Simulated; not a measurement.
## Magnetic state of 1 ML Mn on Ta(110), 2 substrate layers from several starts

Wanted: the moments of 1 ML Mn on Ta(110), 2 substrate layers and the energy of each order that was tried.

Main program and level: unnamed code; PBEsol; plane-wave spin-polarised DFT, collinear, PAW, relaxation of atoms; PAW set soft_1.

## 1. The starting structure

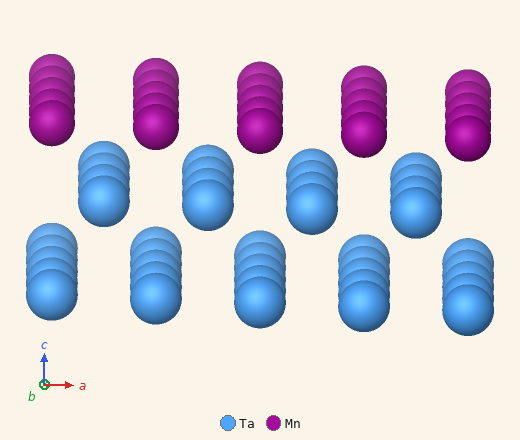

The starting structure, seen nearly edge on (tantalum blue, manganese purple). 4×4×1 cells are drawn. Some periodic images of atoms are drawn too.

The cell holds 3 atoms: 2 Ta and 1 Mn. Its edges and angles: a = 2.860 Å, b = 2.860 Å, c = 18.472 Å, α = 90.0°, β = 90.0°, γ = 109.5°. pseudomorphic film on the measured substrate lattice, hard-sphere layer spacings, unrelaxed, 14 A of vacuum. Vacuum lies along c.

## 2. Coarse relaxation

The free atoms are relaxed at fixed cell.

File input.yaml:

```yaml
crystal:
  lattice:
    - [1.65128, -2.335263, 0.0]
    - [1.65128, 2.335263, 0.0]
    - [0.0, 0.0, 18.471509]
  atoms:
    - { symbol: Ta, position: [0.0, 0.0, 0.378962] }
    - { symbol: Ta, position: [0.5, 0.5, 0.505387] }
    - { symbol: Mn, position: [0.0, 0.0, 0.621038], spin: 3.5 }
magnetization:
  spin_polarized: true
kpoints:
  mp_grid: { grid: [8, 8, 1] }
hamiltonian:
  xc: pbesol
  pseudopotentials: { kind: paw, paw: { folder: soft_1 }, xc_functional: pbe }
scf:
  occupations: { method: fermi_dirac, width: 0.1 }
  lower_state_search: "off"
relax:
  adjacent_minimum: "off"
  f_tol: 0.05
  max_steps: 40
```

Run with:

```sh
> dft run input.yaml --threads 4 --pin off --max-ram 8192MiB --backend cpu --events-out ev --progress --plain --runs-dir out
```

Numbers of over 12 decimals in the logs are rounded to 6 here.

Log:

```text
Engine: dft, aarch64-unknown-linux-gnu
Pseudopotentials: kind: paw
Pseudopotential: Ta, paw, valence charge 13, recommended cutoff 420 eV (normal), soft_1/Ta.paw
Pseudopotential: Mn, paw, valence charge 15, recommended cutoff 420 eV (normal), soft_1/Mn.paw
Functional definition: PBEsol
  exchange = pbesol_x
  correlation = pbesol_c
Crystal: 3 atoms, lattice volume = 142.459 Å³
Basis set: ecut = 420 eV, 2803 PW (Γ), exchange–correlation on 40×40×250 points (8 copies of the dense FFT grid, shifted against one another)
Bands: 27, of which v1, the nominal top of the filled ones, is band 21 counted from 1 (20 counted from 0)
Symmetry: 4 space group operations
Space group: Cmm2 (ITA 35), of the structure as read, at distance tolerance 5.2e-5 Å
Magnetic group: BNS 35.165 (UNI 263), of the structure as read, at distance tolerance 5.2e-5 Å
k-points: 21 of 64
Non-local potential: Ta, projectors of the file, l = 0: 3, l = 1: 2, l = 2: 2, l = 3: 1
Non-local potential: Mn, projectors of the file, l = 0: 3, l = 1: 2, l = 2: 3, l = 3: 1
PAW form: soft (Blöchl's): semilocal exchange-correlation on the pseudo side does not see the compensation charge
PAW frozen core: Ta, regenerated for the run's functional, and the local potential with it (the file was generated under x = pbe(κ = 0.804, μ = 0.219515), c = pbe(β = 0.066725))
PAW frozen core: Mn, regenerated for the run's functional, and the local potential with it (the file was generated under x = pbe(κ = 0.804, μ = 0.219515), c = pbe(β = 0.066725))
PAW one-centre angular grid: Ta, 590 points (default); XC on 64 Gauss nodes
PAW one-centre angular grid: Mn, 590 points (default); XC on 64 Gauss nodes
Initial density: superposition of atomic densities (neutral atoms: chi_scale 0, normalization atom)
Starting moments: Σ|m| = 3.5 μB on 1 of 3 sites
Initial wavefunctions: pseudopotential atomic-orbital guess
Functional: x = pbesol(κ = 0.804, μ = 0.123457), c = pbesol(β = 0.046)
SCF iter   1: F=—  HF=-23482.599133 eV  |F-HF|=—  |Δ(HF+E_count)|=         —  Δρ=2.20e-2 (↑2.20e-2 ↓2.08e-2)  dr2=1.76e1  dr2_m=3.98e-2  M=3.331 μB ∫|m|=3.703 μB  β_m=0.30  ethr=3.10e-3  ⟨swp⟩=7.4  Hψ=5291  notcnv=0
preconditioner: auto → LDOS  [metal: Δε(μ)=0.027 eV  Ē_g=4.443 eV  σ=0.100 eV  W_gap=0.07  n_scr=12 (ndim 8)  ℏωp=12.8 eV  f_vac=0.530  D(μ)=3.44/eV (n_scr^D=12)]
spin=Collinear: LDOS preconditioning applied to the charge; magnetization (m = ρ↑ − ρ↓) channel mixes plain (no charge-response kernel on spin).
SCF iter   2: F=—  HF=-23481.269821 eV  |F-HF|=—  |Δ(HF+E_count)|=    1.33e0  Δρ=1.40e-2 (↑1.38e-2 ↓1.40e-2)  dr2=7.67e0  dr2_m=2.06e-2  M=3.290 μB ∫|m|=3.751 μB  β_m=0.30  ethr=3.10e-3  ⟨swp⟩=2.1  Hψ=2029  notcnv=0
SCF iter   3: F=—  HF=-23480.704480 eV  |F-HF|=—  |Δ(HF+E_count)|=   5.65e-1  Δρ=8.10e-3 (↑8.10e-3 ↓7.19e-3)  dr2=2.53e0  dr2_m=1.31e-2  M=3.143 μB ∫|m|=3.692 μB  β_m=0.30  ethr=3.10e-3  ⟨swp⟩=3.4  Hψ=2340  notcnv=0
SCF iter   4: F=—  HF=-23480.673844 eV  |F-HF|=—  |Δ(HF+E_count)|=   3.06e-2  Δρ=7.25e-3 (↑7.25e-3 ↓5.50e-3)  dr2=1.40e0  dr2_m=8.20e-3  M=3.168 μB ∫|m|=3.758 μB  β_m=0.30  ethr=3.10e-3  ⟨swp⟩=1.7  Hψ=1462  notcnv=0
SCF iter   5: F=—  HF=-23480.675197 eV  |F-HF|=—  |Δ(HF+E_count)|=   1.35e-3  Δρ=5.22e-3 (↑5.22e-3 ↓1.67e-3)  dr2=3.28e-1  dr2_m=9.50e-3  M=3.200 μB ∫|m|=3.830 μB  β_m=0.30  ethr=3.10e-3  ⟨swp⟩=1.5  Hψ=1165  notcnv=0
SCF iter   6: F=—  HF=-23480.673455 eV  |F-HF|=—  |Δ(HF+E_count)|=   1.74e-3  Δρ=3.35e-3 (↑3.35e-3 ↓2.91e-3)  dr2=6.37e-2  dr2_m=1.11e-2  M=3.247 μB ∫|m|=3.898 μB  β_m=0.30  ethr=8.00e-4  ⟨swp⟩=1.6  Hψ=1325  notcnv=0
Mixer restart at iter 6: flushing history
spin-set hold released at iteration 6 (the charge has settled, or the pull on large starting moments outlasts its swing): the magnetisation degrees of freedom join the quasi-Newton model from the next iteration; the mixer history was flushed
SCF iter   7: F=—  HF=-23480.675074 eV  |F-HF|=—  |Δ(HF+E_count)|=   1.62e-3  Δρ=2.89e-3 (↑2.89e-3 ↓2.74e-3)  dr2=1.95e-2  dr2_m=9.68e-3  M=3.271 μB ∫|m|=3.942 μB  β_m=0.65  ethr=1.55e-4  ⟨swp⟩=1.5  Hψ=1243  notcnv=0
SCF iter   8: F=—  HF=-23480.685011 eV  |F-HF|=—  |Δ(HF+E_count)|=   9.94e-3  Δρ=2.58e-3 (↑8.17e-4 ↓2.58e-3)  dr2=2.59e-2  dr2_m=3.58e-3  M=3.341 μB ∫|m|=4.061 μB  β_m=0.82  ethr=4.76e-5  ⟨swp⟩=1.8  Hψ=1404  notcnv=0
SCF iter   9: F=—  HF=-23480.687266 eV  |F-HF|=—  |Δ(HF+E_count)|=   2.26e-3  Δρ=1.43e-3 (↑1.43e-3 ↓8.68e-4)  dr2=1.05e-2  dr2_m=1.44e-3  M=3.357 μB ∫|m|=4.096 μB  β_m=0.91  ethr=4.76e-5  ⟨swp⟩=2.0  Hψ=1388  notcnv=0
SCF iter  10: F=—  HF=-23480.687869 eV  |F-HF|=—  |Δ(HF+E_count)|=   6.03e-4  Δρ=5.85e-4 (↑5.85e-4 ↓5.80e-4)  dr2=3.81e-3  dr2_m=1.45e-5  M=3.381 μB ∫|m|=4.130 μB  β_m=0.70  ethr=2.57e-5  ⟨swp⟩=2.0  Hψ=1587  notcnv=0
SCF iter  11: F=—  HF=-23480.687659 eV  |F-HF|=—  |Δ(HF+E_count)|=   2.10e-4  Δρ=1.18e-4 (↑8.35e-5 ↓1.18e-4)  dr2=1.29e-4  dr2_m=7.64e-6  M=3.377 μB ∫|m|=4.127 μB  β_m=0.79  ethr=9.30e-6  ⟨swp⟩=1.7  Hψ=1208  notcnv=0
SCF iter  12: F=-23480.687703 eV  HF=-23480.687699 eV  |F-HF|=4.26e-6  |Δ(HF+E_count)|=   4.01e-5  Δρ=5.05e-5 (↑5.05e-5 ↓4.52e-5)  dr2=5.86e-6  dr2_m=2.10e-6  M=3.377 μB ∫|m|=4.129 μB  ethr=1.52e-7  ⟨swp⟩=3.0  Hψ=4175  notcnv=0
SCF 1 converged in 12 iterations: F = -23480.687703 eV  dr2 = 5.86e-6
[...]
relax step   1: F+E_penalty+E_count = -23480.68770318 eV  Δ(F+E_penalty+E_count) = +0.000e0 eV  max|allowed force component| = 7.654e-1 eV/Å  Δτ_max = 0.0000 Å  (12 SCF iters, dr2 threshold 6.25e-5 eV, accepted)
[...]
relax step   2: F+E_penalty+E_count = -23480.76569068 eV  Δ(F+E_penalty+E_count) = -7.799e-2 eV  max|allowed force component| = 7.219e-1 eV/Å  Δτ_max = 0.1946 Å  (7 SCF iters, dr2 threshold 3.66e-5 eV, accepted)
[...]
relax step   4: F+E_penalty+E_count = -23480.79916128 eV  Δ(F+E_penalty+E_count) = -8.842e-4 eV  max|allowed force component| = 1.766e-2 eV/Å  Δτ_max = 0.0076 Å  (8 SCF iters, accepted)
SCF converged after 8 iterations
Magnetization: 3.2120 μB (22.1060 up, 18.8940 down)
Absolute magnetization: 3.8951 μB (∫|ρ↑−ρ↓|, with the PAW one-centre terms)
Spin contamination: 0.3723 ħ² per cell (⟨S²⟩ above its minimum at these occupations)
Per-site moments (μB) at R_I (Å): [(0.030815, 1.140251), (-0.175340, 1.063002), (3.157927, 1.063002)]
Free energy (F): -23480.799161 eV
Harris-Foulkes:  -23480.799161 eV  (|F-HF|=1.55e-9)
Internal energy: -23480.669531 eV  (E = F + TS)
E sigma→0 (E₀):  -23480.734346 eV
Entropy (-TS):   -0.129630 eV (-43.210 meV/atom)
Fermi energy:    3.563058 eV
--- Per-component energies (eV) ---
  E_band       = -1010.393817
  E_kinetic    = 1101.292552
  E_local      = -30396.587710  (includes V_loc(G=0)·N_el)
  E_nonlocal   = 447.126122
  E_hartree    = 14500.483761
  E_xc         = -742.397225
  E_vxc        = -601.315391  (∫ρ·V_xc dr)
  E_paw        = -17662.300897  (= ΣΔE_a)
  E_vpaw       = -561.875825  (= ΣTr[D̂ρ^β])
  E_aug_tail   = 0.000300  (compensation charges beyond the density's cutoff)
  E_ewald      = 9271.116491
  E_core_change = 0.597076  (= ΣΔE_core)
  E_smearing   = -0.129630  (= −TS)
  E_closure    = 0.000000  (closes the sum)
  Σ components = -23480.799161   (vs F -23480.799161, Δ=0.00e0)
--- Forces (eV/Å), atoms counted from 1 ---
  atom   1  Ta     0.00000000     0.00000000    -0.00159721
  atom   2  Ta     0.00000000     0.00000000     0.01765037
  atom   3  Mn     0.00000000     0.00000000    -0.01608482
  max |Σ_I F_I| component: 3.17e-5 eV/Å
--- Relaxed structure (4 steps of the walk, 4 accepted, 0 SCFs on fresh bases) ---
  F+E_penalty+E_count = -23480.79916128 eV   max|allowed force component| = 1.766e-2 eV/Å
  atoms:
    - { symbol: Ta, position: [0.0, 0.0, 0.386085] }
    - { symbol: Ta, position: [0.500000, 0.500000, 0.506098] }
    - { symbol: Mn, position: [0.0, 0.0, 0.613204] }
```

Run time: 25 s. Hardware: 4 threads of Arm Neoverse N1, shared host; peak memory 0.47 GiB; 94 s of CPU time.

Step by step:

| step | energy less that of the first step (eV) | largest force component (eV/Å) |
| --- | --- | --- |
| 1 | 0.0000 | 0.7654 |
| 2 | -0.0780 | 0.7219 |
| 3 | -0.1106 | 0.1347 |
| 4 | -0.1115 | 0.0177 |

The run keeps the 4 symmetry operations that it works with, so distortions that break them were not tested.

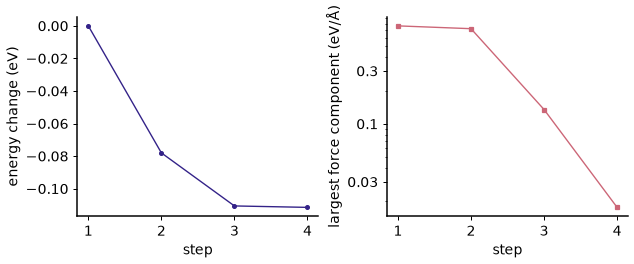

Energy and largest force along the relaxation.

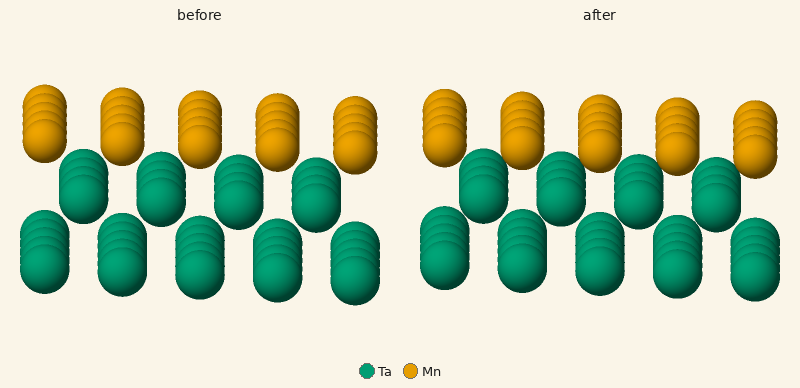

The structure before and after the relaxation, drawn at the same scale.

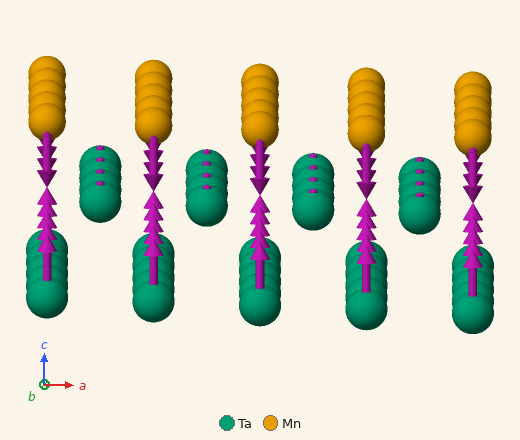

Displacements in the relaxation, exaggerated; the longest in the cell stands for 0.14 Å. 4×4×1 cells are drawn. Some periodic images of atoms are drawn too.

The atoms that moved most (Å):

| atom | dx | dy | dz | length |
| --- | --- | --- | --- | --- |
| Mn3 | 0.000 | 0.000 | -0.145 | 0.145 |
| Ta1 | 0.000 | 0.000 | 0.132 | 0.132 |
| Ta2 | 0.000 | 0.000 | 0.013 | 0.013 |

Final coordinates:

```cif
data_structure
_symmetry_space_group_name_H-M 'P 1'
_symmetry_Int_Tables_number 1
_cell_length_a 2.8601
_cell_length_b 2.8601
_cell_length_c 18.4715
_cell_angle_alpha 90.000
_cell_angle_beta 90.000
_cell_angle_gamma 109.471
_cell_volume 142.46
loop_
_atom_site_label
_atom_site_type_symbol
_atom_site_fract_x
_atom_site_fract_y
_atom_site_fract_z
_atom_site_occupancy
Ta1 Ta 0.00000 0.00000 0.38608 1
Ta2 Ta 0.50000 0.50000 0.50610 1
Mn3 Mn 0.00000 0.00000 0.61320 1
```

The relaxation ends 37 meV an atom lower, with a largest force component of 0.018 eV/Å.

## 3. Relaxing the structure

The relaxation goes on from the geometry reached so far.

input.yaml, the sections that differ from step 2:

```yaml
crystal:
  lattice:
    - [1.65128, -2.335263, 0.0]
    - [1.65128, 2.335263, 0.0]
    - [0.0, 0.0, 18.471509]
  atoms:
    - { symbol: Ta, position: [0.0, 0.0, 0.38608492] }
    - { symbol: Ta, position: [0.5, 0.5, 0.50609825] }
    - { symbol: Mn, position: [0.0, 0.0, 0.61320383], spin: 3.5 }
kpoints:
  mp_grid: { grid: [12, 12, 1] }
relax:
  adjacent_minimum: "off"
  f_tol: 0.01
  max_steps: 60
# magnetization, hamiltonian, scf: as in step 2
```

Log:

```text
[...]
Crystal: 3 atoms, lattice volume = 142.459 Å³
Basis set: ecut = 420 eV, 2803 PW (Γ), exchange–correlation on 40×40×250 points (8 copies of the dense FFT grid, shifted against one another)
Bands: 27, of which v1, the nominal top of the filled ones, is band 21 counted from 1 (20 counted from 0)
Symmetry: 4 space group operations
[...]
k-points: 43 of 144
[...]
Starting moments: Σ|m| = 3.5 μB on 1 of 3 sites
[...]
SCF iter   1: F=—  HF=-23483.051779 eV  |F-HF|=—  |Δ(HF+E_count)|=         —  Δρ=2.38e-2 (↑2.05e-2 ↓2.38e-2)  dr2=2.18e1  dr2_m=2.70e-2  M=3.227 μB ∫|m|=3.601 μB  β_m=0.30  ethr=3.10e-3  ⟨swp⟩=7.6  Hψ=11260  notcnv=0
[...]
SCF iter  14: F=-23480.804909 eV  HF=-23480.804909 eV  |F-HF|=2.37e-7  |Δ(HF+E_count)|=   1.29e-6  Δρ=4.78e-6 (↑3.56e-6 ↓4.78e-6)  dr2=3.54e-7  dr2_m=1.51e-8  M=3.233 μB ∫|m|=3.915 μB  ethr=6.10e-9  ⟨swp⟩=4.6  Hψ=7321  notcnv=0
SCF 1 converged in 14 iterations: F = -23480.804909 eV  dr2 = 3.54e-7
[...]
relax step   1: F+E_penalty+E_count = -23480.80490859 eV  Δ(F+E_penalty+E_count) = +0.000e0 eV  max|allowed force component| = 5.422e-2 eV/Å  Δτ_max = 0.0000 Å  (14 SCF iters, dr2 threshold 2.50e-6 eV, accepted)
[...]
relax step   2: F+E_penalty+E_count = -23480.80445040 eV  Δ(F+E_penalty+E_count) = +4.582e-4 eV  max|allowed force component| = 9.601e-2 eV/Å  Δτ_max = 0.0153 Å  (8 SCF iters, dr2 threshold 1.84e-7 eV, rejected (line search))
[...]
relax step   3: F+E_penalty+E_count = -23480.80514223 eV  Δ(F+E_penalty+E_count) = -2.336e-4 eV  max|allowed force component| = 8.572e-4 eV/Å  Δτ_max = 0.0054 Å  (7 SCF iters, accepted)
SCF converged after 7 iterations
Magnetization: 3.2399 μB (22.1200 up, 18.8800 down)
Absolute magnetization: 3.9210 μB (∫|ρ↑−ρ↓|, with the PAW one-centre terms)
[...]
Per-site moments (μB) at R_I (Å): [(0.038377, 1.137399), (-0.179339, 1.063313), (3.176781362204, 1.063313)]
Free energy (F): -23480.805142 eV
[...]
Internal energy: -23480.677618 eV  (E = F + TS)
E sigma→0 (E₀):  -23480.741380 eV
Entropy (-TS):   -0.127524 eV (-42.508 meV/atom)
Fermi energy:    3.551832 eV
[...]
--- Forces (eV/Å), atoms counted from 1 ---
  atom   1  Ta     0.00000000     0.00000000    -0.00021889
  atom   2  Ta     0.00000000     0.00000000    -0.00072942
  atom   3  Mn     0.00000000     0.00000000     0.00081161
  max |Σ_I F_I| component: 1.37e-4 eV/Å
--- Relaxed structure (3 steps of the walk, 2 accepted, 0 SCFs on fresh bases) ---
  F+E_penalty+E_count = -23480.80514223 eV   max|allowed force component| = 8.572e-4 eV/Å
  atoms:
    - { symbol: Ta, position: [0.0, 0.0, 0.386379] }
    - { symbol: Ta, position: [0.500000, 0.500000, 0.505925] }
    - { symbol: Mn, position: [0.0, 0.0, 0.613084] }
```

Wall time 39 s (4 threads); peak memory 0.58 GiB.

The steps of the relaxation:

| step | energy less that of the first step (eV) | largest force component (eV/Å) |
| --- | --- | --- |
| 1 | 0.0000 | 0.0542 |
| 2 | 0.0005 | 0.0960 |
| 3 | -0.0002 | 0.0009 |

Relaxation step 2 was tried and not accepted.

Forces are held to the 4 operations that the run works with; a distortion that breaks them can't arise in this run.

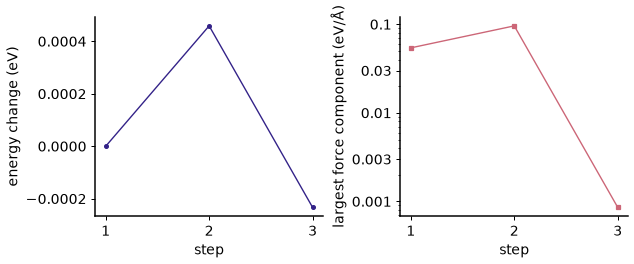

Energy and largest force along the relaxation.

Final coordinates:

```
Ta Mn
1.0
     1.65128   -2.33526    0.00000
     1.65128    2.33526    0.00000
     0.00000    0.00000   18.47151
Ta Mn
2 1
Direct
  0.00000 0.00000 0.38638
  0.50000 0.50000 0.50592
  0.00000 0.00000 0.61308
```

## 4. Run 1 (ferro +)

The density is converged from the given moments; the state reached depends on that start.

All moments start parallel, the simplest order.

input.yaml, the sections that differ from step 3:

```yaml
crystal:
  lattice:
    - [1.65128, -2.335263, 0.0]
    - [1.65128, 2.335263, 0.0]
    - [0.0, 0.0, 18.471509]
  atoms:
    - { symbol: Ta, position: [0.0, 0.0, 0.38637853] }
    - { symbol: Ta, position: [0.5, 0.5, 0.50592489] }
    - { symbol: Mn, position: [0.0, 0.0, 0.61308358], spin: 3.5 }
checkpoint:
  write: ground.run
  compress: false
  write_wavefunctions: false
  write_every: 100000
# magnetization, kpoints, hamiltonian, scf: as in step 3
# relax: removed
```

Log:

```text
[...]
Crystal: 3 atoms, lattice volume = 142.459 Å³
Basis set: ecut = 420 eV, 2803 PW (Γ)
Bands: 27, of which v1, the nominal top of the filled ones, is band 21 counted from 1 (20 counted from 0)
Symmetry: 4 space group operations
[...]
k-points: 43 of 144
[...]
Starting moments: Σ|m| = 3.5 μB on 1 of 3 sites
[...]
SCF iter   1: F=—  HF=-23483.057160 eV  |F-HF|=—  |Δ(HF+E_count)|=         —  Δρ=2.36e-2 (↑2.05e-2 ↓2.36e-2)  dr2=2.16e1  dr2_m=2.67e-2  M=3.236 μB ∫|m|=3.609 μB  β_m=0.30  ethr=3.10e-3  ⟨swp⟩=7.6  Hψ=11262  notcnv=0
[...]
SCF iter  15: F=-23480.805174 eV  HF=-23480.805174 eV  |F-HF|=2.01e-8  |Δ(HF+E_count)|=   8.91e-8  Δρ=2.58e-6 (↑2.58e-6 ↓1.61e-6)  dr2=3.57e-8  dr2_m=3.18e-9  M=3.240 μB ∫|m|=3.920 μB  ethr=2.44e-10  ⟨swp⟩=3.0  Hψ=5073  notcnv=0
SCF 1 converged in 15 iterations: F = -23480.805174 eV  dr2 = 3.57e-8
[...]
SCF converged after 15 iterations
Magnetization: 3.2400 μB (22.1200 up, 18.8800 down)
Absolute magnetization: 3.9210 μB (∫|ρ↑−ρ↓|, with the PAW one-centre terms)
[...]
Per-site moments (μB) at R_I (Å): [(0.038419, 1.137399), (-0.179351, 1.063313), (3.176761, 1.063313)]
Free energy (F): -23480.805174 eV
[...]
Internal energy: -23480.677651 eV  (E = F + TS)
E sigma→0 (E₀):  -23480.741412 eV
Entropy (-TS):   -0.127523 eV (-42.508 meV/atom)
Fermi energy:    3.551876 eV
[...]
```

It took 18 s on 4 threads; peak memory 0.53 GiB; 70 s of CPU time.

Reading the cycles: dr2 is the Hartree energy of the density residual (eV), the measure of convergence; HF is the Harris–Foulkes estimate of the energy, which meets the free energy F at convergence.

Site moment by atom:

| atom | site moment (μB) |
| --- | --- |
| Ta1 | 0.04 |
| Ta2 | -0.18 |
| Mn3 | 3.18 |

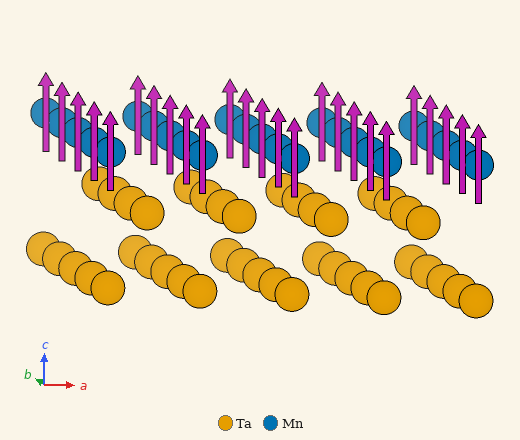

Site moment as arrows, the longest 3.18 μB. Up and down stand for the sign. Arrows give size and sign along the axis of quantisation, drawn up and down the page. 4×4×1 cells are drawn. Some periodic images of atoms are drawn too.

The run ends ferromagnetic, with moments up to 3.18 μB.

(Continued in part 2 of 2.)

[Logs and program files are shortened in this print: banners, set-up blocks, solver, clock and traceback lines can be left out without a mark of their own.]

[Logs are printed without paths, hosts, clocks, repeated set-up lines and the standing remarks that a program may print on its own settings, such as how far it seeks lower states.]

[Hosts, paths, dates, database ids (printed as entryN), source tags and the programs' standing remarks are cut or masked in the printed files.]

[Where a cell is said to come from a database of computed structures, the database is the Materials Project.]
